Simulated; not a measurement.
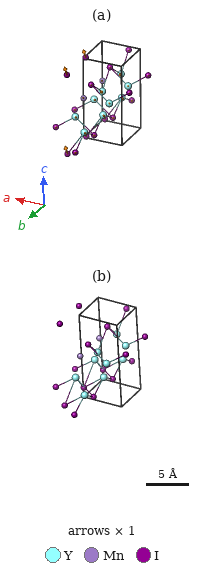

The structure of crystalline Y₄MnI₃ (a generated structure, set up in P1) (coarse preliminary run) before (top) and after (bottom) a relaxation, at one scale. The orange arrows give the displacements (the part carried along by the change of the cell is left out), at their true length.

Style: ball-and-stick. Shown: the cell of the calculation, repeated 1 × 2 × 1 with one cell outlined, from a free direction.

Level of theory: DFT PBE, scalar-relativistic, plane waves, PAW.

Input
```yaml
crystal:
  lattice:
    - [5.0327841194, 0.0514121358, 0.0190343854]
    - [0.0514121358, 5.1021721497, 0.0059588182]
    - [0.0385485296, 0.0120678275, 10.5811499188]
  atoms:
    - { symbol: "Y", position: [0.9801042699, 0.4775567, 0.3677799553], spin: -0.25 }
    - { symbol: "Y", position: [1.0617813538, 0.5287803236, 0.6410902312], spin: -0.25 }
    - { symbol: "Y", position: [0.4931234869, -0.005683915, 0.3340769902], spin: -0.25 }
    - { symbol: "Y", position: [0.491943589, 0.0296622067, 0.6402387542], spin: -0.25 }
    - { symbol: Mn, position: [0.9872033875, 0.0136233776, 0.4992500713], spin: 2.87 }
    - { symbol: I, position: [0.4772420652, 0.5068409023, 0.1928074579] }
    - { symbol: I, position: [0.550891146, 0.4964876045, 0.821017935] }
    - { symbol: I, position: [-0.0422892984, 0.9527328004, 1.0037386049] }
basis:
  ecutwfc: 420
kpoints:
  mp_grid: { grid: [4, 4, 2] }
hamiltonian:
  xc: pbe
scf:
  occupations: { method: gaussian, width: 0.1 }
output:
  forces: true
  stress: true
  eigenvalues: true
  populations: true
magnetization:
  spin_polarized: true
relax:
  adjacent_minimum: "off"
  f_tol: 0.015
  max_steps: 120
  cell: { stress_tol: 0.15 }
```

Run as
```bash
dft run input.yaml --threads 1 --pin off --max-ram 2560MiB --backend cpu --events-out ev --progress --plain --runs-dir out
```

> Summarise the run.

The run was cut off at its time limit before the relaxation converged, so the last structure is only a point on the way. The largest move relative to the cell is that of I8, 1.25 Å along [1 1 3]. Largest moves by element: I 1.25 Å, Y 0.49 Å, Mn 0.22 Å. The drawn cell changes as follows: a 5.033 → 4.989 Å (−0.9 %), b 5.102 → 5.302 Å (+3.9 %), c 10.581 → 10.853 Å (+2.6 %), α 89.9° → 89.2°, β 89.6° → 83.9°, γ 88.8° → 89.8°; the volume changes by +5.1 %. Near-neighbour distances that change, for instance: Y3–I8 4.437 → 3.236 Å, Y1–I8 4.700 → 3.723 Å, Y3–I8 (another image) 4.194 → 3.297 Å, Y1–I8 (another image) 4.548 → 3.693 Å. New near contacts form: Y1–I8 (4.55 → 3.69 Å), Y1–I8 (4.70 → 3.72 Å), Y3–I8 (4.44 → 3.24 Å). Bond angles that change, for instance: Y2–I7–Y4 76.2° → 67.9°, I7–Y4–I7 105.4° → 99.7°, Y4–I7–Y4 105.4° → 99.7°. The space group stays P1 (No. 1). After 8 geometry steps the energy has fallen by 143 meV per atom. The largest force component goes from 1.3 to 0.18 eV/Å. Pressure: 1.38 GPa at the start and 0.21 GPa at the end.

Timing: the PBE cell relaxation behind this (8 atoms in its input) was stopped at its time limit after 9.3 min of wall time on one thread of Intel Xeon 6975P-C (Granite Rapids). The host was shared, and the program was a development build.
